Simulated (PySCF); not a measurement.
The calculation's input:

```
{"job": {"kind": "nmr", "xc": "PBE0", "basis": "pcSseg-1"}, "charge": 0, "multiplicity": 1}
C     -3.295234    -0.290382    -0.382067
C     -2.049849     0.408375     0.138675
O     -1.005123    -0.524635     0.199821
C      0.236093     0.034846     0.613992
C      1.128923    -1.100238     1.021675
C      2.420587    -1.174302     0.718779
Si     3.173446     0.167431    -0.370817
Si     1.106070     1.119585    -0.739029
H     -4.124372     0.409973    -0.431109
H     -3.560587    -1.113229     0.276339
H     -3.102301    -0.691523    -1.373241
H     -2.235480     0.831868     1.141174
H     -1.771728     1.243775    -0.525861
H      0.051228     0.645238     1.518930
H      0.629580    -1.876708     1.590184
H      2.996373    -2.015527     1.078630
H      3.896579    -0.442085    -1.494661
H      4.159028     0.964595     0.373742
H      0.442357     0.873080    -2.022547
H      0.899263     2.540542    -0.420490
```

Run with:

```sh
OMP_NUM_THREADS=1 python probes_run.py task.json out
```

Geometry: GFN2-xTB.

Computed with PBE0/pcSseg-1, SCF density, gas phase, non-relativistic (PySCF 2.14.0).

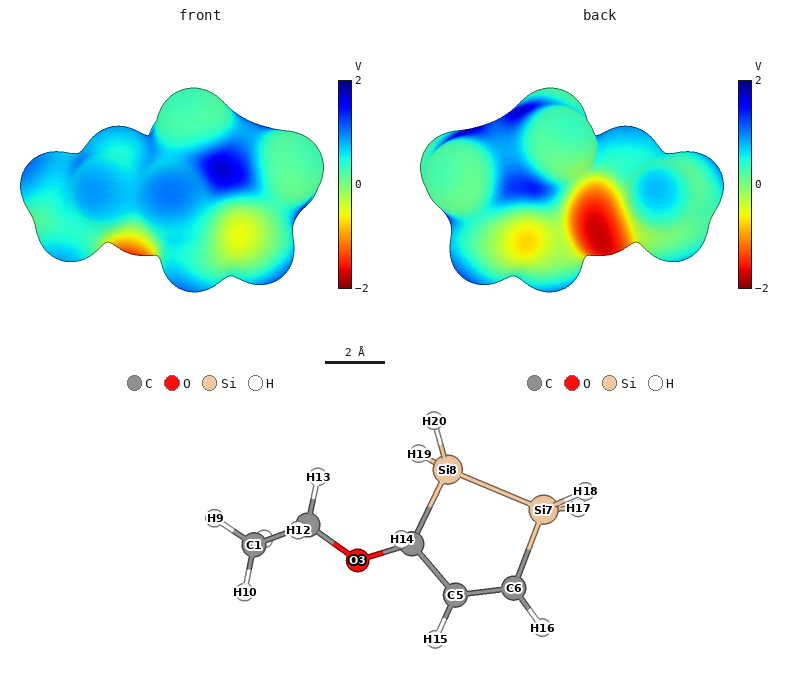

C₅H₁₂OSi₂ (SMILES CCO[C@H]1C=C[SiH2][SiH2]1). The electrostatic potential painted on the density surface at 0.004 e/bohr³, seen from the front and from behind; the colour scale runs from red (negative) to blue (positive). The bare structure is drawn below in the same view.

Q: Where is the surface potential most negative and most positive?

A: The most negative region (about −1.7 V) lies over O3, the most positive (about +1.7 V) over Si7 and Si8. O3 is a likely acceptor of a hydrogen bond.

Q: How polar is the molecule by this calculation?

A: Its dipole moment is 1.05 D.

Cost: the PBE0/pcSseg-1 NMR shielding run behind this (20 atoms in its input) took 56 s of wall time on one thread of Arm Neoverse V1, with a peak memory of 0.94 GiB. The host was shared with other jobs, which can slow a run.
